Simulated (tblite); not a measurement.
```xyz
21
charge 0, multiplicity 1
C    -3.1245    0.9783   -0.7695
O    -1.9609    1.2655   -0.0207
B    -1.1037    0.3200    0.4006
C     0.1729    0.8543    1.2508
C     1.3424    1.0008    0.3343
O     1.7184    2.0263   -0.1703
O     1.9629   -0.1533    0.0753
Si    3.2743   -0.1634   -0.9462
O    -1.3579   -0.9760    0.1132
C    -0.5872   -2.0797    0.5313
H    -3.5707    0.0338   -0.4534
H    -2.8750    0.9143   -1.8307
H    -3.8252    1.7982   -0.6092
H     0.4275    0.1495    2.0408
H    -0.0589    1.8286    1.6743
H     3.5270   -1.5998   -0.9068
H     2.8825    0.3167   -2.2644
H     4.3442    0.6310   -0.3563
H    -0.7793   -2.2930    1.5865
H    -0.8969   -2.9358   -0.0693
H     0.4790   -1.8992    0.3892
```

Describe the molecule in this file.

It has 21 atoms: 4 carbon, 11 hydrogen, 1 boron, 4 oxygen and 1 silicon (C₄H₁₁BO₄Si). Its SMILES string is `COB(CC(=O)O[SiH3])OC`. It has no ring. Among its groups: Si–H bond, Si–O bond. The point group is C1. Coordination: 3 C tetrahedral; 3 O bent; 1 B trigonal planar; 1 C trigonal planar; 1 Si tetrahedral.

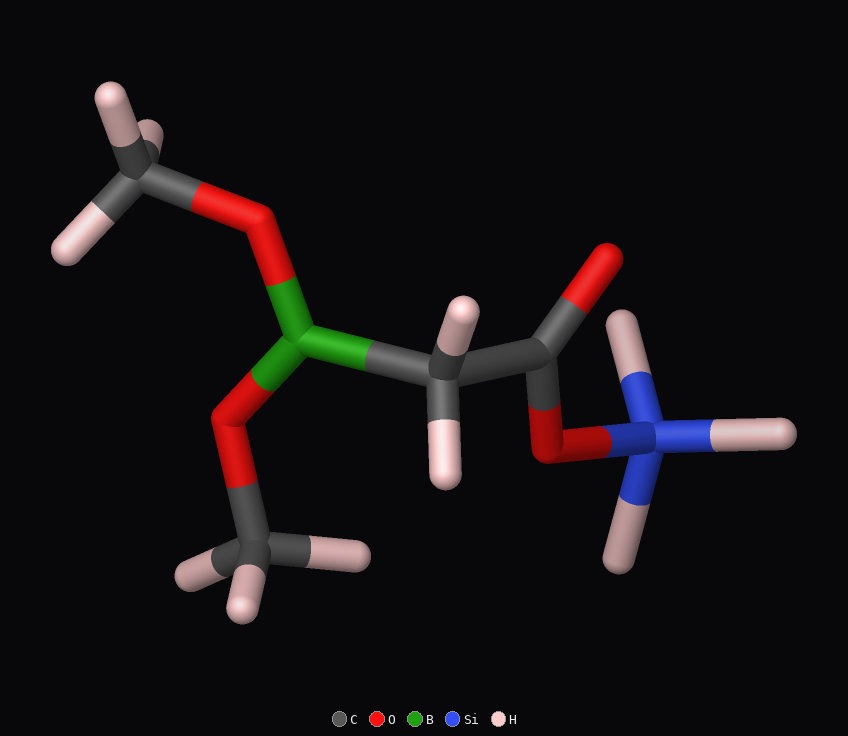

Source: calculation with tblite.

The GFN2-xTB harmonic vibrations run behind this (21 atoms in its input) took 1.6 s on one thread of Arm Neoverse N1, with a peak memory of 0.18 GiB. The host was shared with other jobs.
